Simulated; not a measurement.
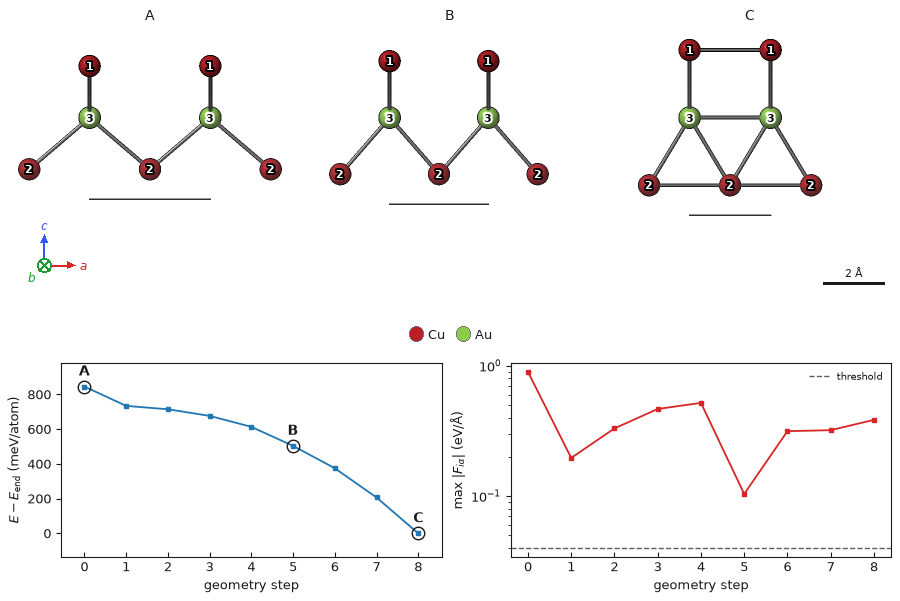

Frames of a relaxation of a free-standing layer of Cu$_{2}$Au (a generated structure, set up in P-4m2) (coarse preliminary run), marked on the history of the run. The picture is a ball-and-stick view of the cell of the calculation, outlined in the plane, without the vacuum, seen along the b axis.

All numbers below come from DFT PBE, scalar-relativistic, plane waves, PAW. Settings: plane-wave cutoff 420 eV; k-point mesh 4 × 4 × 1; occupations gaussian; smearing width 0.1 eV; no spin polarisation; cell and atoms relaxed; force threshold 0.04 eV/Å; at most 70 steps.

**Describe the path.**

The run failed before the relaxation converged. After 8 geometry steps the energy has fallen by 846 meV per atom. The largest force component goes from 0.9 to 0.38 eV/Å. The largest moves, 0.53 Å, are those of Cu1 and Cu2. Cu1 goes along the normal (+c). Au stays in place. In the plane the drawn cell goes a 4.013 → 2.693 Å (−32.9 %), b 4.013 → 2.693 Å (−32.9 %). Among the contacts that change: Au3–Au3 4.013 → 2.693 Å, Cu1–Cu1 4.013 → 2.693 Å, Cu1–Au3 2.640 → 2.620 Å. Bond angles that change, for instance: Cu1–Au3–Cu1 98.9° → 61.8°, Au3–Cu1–Au3 98.9° → 61.8°, Cu1–Au3–Cu2 115.0° → 137.4°. The program noted that it reset the height of the cell. From step 0 to 5: Cu atoms move most (0.16 Å), energy −342 meV per atom. From step 5 to 8: Cu atoms move most (0.37 Å), energy −504 meV per atom.

| step | E − E(0), meV/atom | largest force component, eV/Å |
| --- | --- | --- |
| 0 | 0.00 | 0.8974 |
| 1 | -111.50 | 0.1964 |
| 2 | -130.91 | 0.3305 |
| 3 | -169.04 | 0.4659 |
| 4 | -232.26 | 0.5188 |
| 5 | -341.79 | 0.1039 |
| 6 | -470.75 | 0.3148 |
| 7 | -639.14 | 0.3204 |
| 8 | -845.71 | 0.3845 |

Limits of the set-up: the k-point mesh may be coarse for a cell with partly filled bands.

Cost: the PBE cell relaxation behind this (3 atoms in its input) lasted 3.9 min of wall time on one thread of Arm Neoverse N1, with a peak memory of 0.55 GiB. The command was `dft run input.yaml --threads 1 --pin off --max-ram 2560MiB --backend cpu --events-out ev --progress --plain --runs-dir out`. The host was shared, so the time is rough. The program was a development build.
